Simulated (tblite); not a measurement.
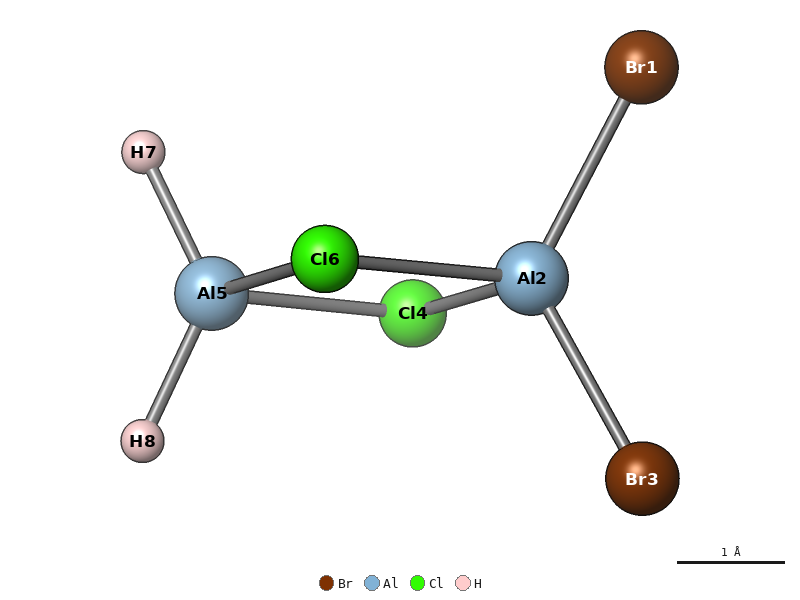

Orthographic view. Distant atoms are faded towards the background colour. The geometry was computed by an optimisation with GFN2-xTB. A GFN2-xTB frequency run at this geometry shows a minimum.

Write a Z-matrix (Å, degrees) in the order of the atom numbers, with these reference atoms: 2 to 1; 3 to 2, 1; 4 to 2, 3, 1; 5 to 4, 2, 3; 6 to 5, 4, 2; 7 to 5, 4, 2; 8 to 5, 7, 4.

```
Br 
Al   1   2.245
Br   2   2.244   1   122.4
Cl   2   2.224   3   110.1   1   132.0
Al   4   2.185   2    90.4   3   111.2
Cl   5   2.186   4    90.6   2    -0.1
H    5   1.539   4   107.7   2   109.2
H    5   1.538   7   128.1   4  -131.6
```

Run time: the GFN2-xTB harmonic vibrations run behind this (8 atoms in its input) took 0.65 s of wall time on one thread of Arm Neoverse N1, with a peak memory of 0.18 GiB. The host was shared, so the time is rough.
